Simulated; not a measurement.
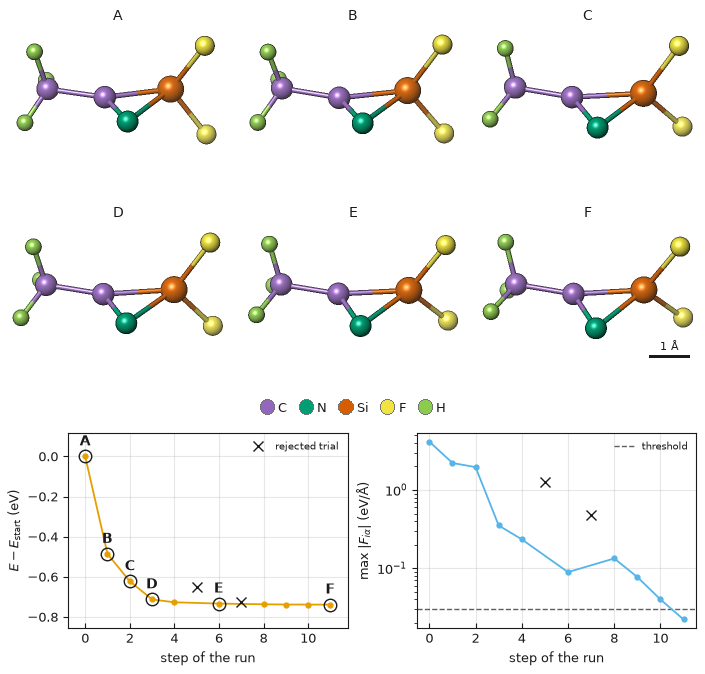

Frames of a relaxation of C$_{2}$H$_{3}$F$_{2}$NSi (coarse preliminary run), marked on the history of the run. A ball-and-stick model, seen at a tilt.

The start comes from a force field.

Method: RKS PBE-D4/def2-SVP. (force threshold 0.03 eV/Å; at most 200 steps)

Describe the path.

The atom that moves furthest after the best rigid fit is an F atom (0.43 Å). By element the largest moves are F 0.43 Å, H 0.41 Å, N 0.28 Å, Si 0.26 Å, C 0.06 Å. Among the contacts that change: C–Si 1.686 → 1.767 Å, C–N 1.250 → 1.324 Å, C–H 1.052 → 1.109 Å, N–Si 1.818 → 1.761 Å. Among the angles between lasting bonds that change: N–Si–F 105.0° → 120.6°, N–Si–F 106.9° → 120.5°, C–C–Si 152.9° → 162.4°. Among other motions, torsion angles change about C–C by about 35°. Over 9 accepted moves (11 points after the start) the energy falls by 0.738 eV. The largest force component goes from 4.1 to 0.022 eV/Å. The line search rejected the trial steps at points 5, 7 of the run, counted from 0. From step 0 to 1: the Si atom moves most (0.10 Å), energy −0.486 eV. From step 1 to 2: an F atom moves most (0.20 Å), energy −0.136 eV. From step 2 to 3: an H atom moves most (0.09 Å), energy −0.090 eV. From step 3 to 6: F and H atoms move most (0.15 Å), energy −0.021 eV. From step 6 to 11: H atoms move most (0.13 Å), energy −0.005 eV.

```tsv
step	E − E(0), eV	largest force component, eV/Å	note
0	0.0000	4.1316	
1	-0.4858	2.2057	
2	-0.6222	1.9538	
3	-0.7126	0.3520	
4	-0.7269	0.2340	
5	-0.6492	1.2478	rejected
6	-0.7334	0.0894	
7	-0.7278	0.4759	rejected
8	-0.7368	0.1335	
9	-0.7380	0.0775	
10	-0.7383	0.0401	
11	-0.7385	0.0223
```

Time and hardware: the run behind this (9 atoms in its input) took 24 s of wall time on 4 threads of Arm Neoverse N1. Launch command: `dft run in.yaml --threads 4 --pin off --events-out ev --progress --plain --max-ram 10444MiB`. The host was shared with other jobs. The program was a development build.
